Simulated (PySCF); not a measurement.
# M06-2X/6-31G(d) (spherical functions) run of C2H3BrO (acetyl bromide)

Aim: the energy change on altering one bond length of C2H3BrO (acetyl bromide) at M06-2X/6-31G* (spherical functions), from 2 runs. 

The results are computed with PySCF 2.14.0.

1 further run of the same task is left out (set aside as unsound or not needed).

**1. The system as given**

C2H3BrO: 7 atoms, total charge 0, spin state singlet. As SMILES, `CC(=O)Br`. Geometry: relaxed at PBE0-D4/def2-TZVP.

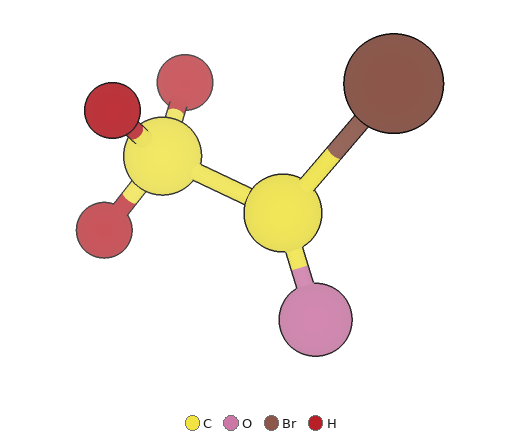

Viewed from a chosen angle; carbon yellow, oxygen pink, bromine brown, hydrogen red.

**2. A single-point energy at M06-2X/6-31G(d) (spherical functions)**

File run.py:

```python
from pyscf import gto, dft

mol = gto.Mole()
mol.atom = '''
C        0.317220       0.588950       0.223620
C       -0.346220      -0.731400       0.032370
O       -0.609500      -1.539260       0.844740
Br      -0.791980      -1.052340      -1.866800
H        0.547050       0.728270       1.279450
H       -0.343270       1.379670      -0.135480
H        1.226720       0.626100      -0.377900
'''
mol.basis = '6-31g*'
mol.max_memory = 1860
mol.verbose = 3
mol.spin = 0
mol.build()

mf = dft.RKS(mol, xc='m06-2x')
mf.grids.level = 5
mf.conv_tol = 1e-10
mf.kernel()
if not mf.converged:
    mf = mf.newton().run(mf.mo_coeff, mf.mo_occ)

e_final = mf.e_tot
print('E = %.10f Eh' % e_final)
```

The run is started by

```
$ OMP_NUM_THREADS=1 python run.py
```

What it wrote:

```text
converged SCF energy = -2727.04824325816
E = -2727.0482432582 Eh
```

Run time: 38 s. Hardware: 1 thread of Intel Xeon at 2.70GHz, shared host; peak memory 0.45 GiB.

**3. The distorted shape, same level**

File job.py:

```python
from pyscf import gto, dft

mol = gto.M(
    atom='''
C      0.515371     0.351729     0.331352
C     -0.148069    -0.968621     0.140102
O     -0.411349    -1.776481     0.952472
Br    -0.593829    -1.289561    -1.759068
H      0.745201     0.491049     1.387182
H     -0.343270     1.379670    -0.135480
H      1.424871     0.388879    -0.270168
''',
    basis='6-31g*',
    max_memory=1860,
    verbose=3,
    charge=0,
)

mf = dft.RKS(mol)
mf.xc = 'm06-2x'
mf.grids.level = 5
mf.conv_tol = 1e-10
mf.kernel()
if not mf.converged:
    mf = mf.newton().run(mf.mo_coeff, mf.mo_occ)

energy = mf.e_tot
print('E = %.10f Eh' % energy)
```

The run is started by

```
$ OMP_NUM_THREADS=1 python job.py
```

What it wrote:

```text
converged SCF energy = -2727.00977355391
E = -2727.0097735539 Eh
```

It took 32 s on 1 thread of Intel Xeon at 2.70GHz, shared host; peak memory 0.42 GiB.

**4. Outcome**

At M06-2X/6-31G* (spherical functions):

| quantity | value |
| --- | --- |
| first shape: total energy | -2727.04824 Eh |
| first shape: dipole moment | 2.92 D |
| first shape: HOMO energy | -9.47 eV |
| first shape: LUMO energy | 0.16 eV |
| first shape: HOMO–LUMO gap | 9.63 eV |
| distorted shape: total energy | -2727.00977 Eh |
| distorted shape: dipole moment | 2.93 D |
| distorted shape: HOMO energy | -9.44 eV |
| distorted shape: LUMO energy | -0.21 eV |
| distorted shape: HOMO–LUMO gap | 9.23 eV |
| energy change with the C1–H6 bond stretched from 1.091 to 1.418 Å | 1.047 eV |

What this shows: With the C1–H6 bond stretched from 1.091 to 1.418 Å the energy rises by 1.05 eV (24 kcal/mol). The first shape isn't relaxed at this level, so the change isn't measured from a minimum.
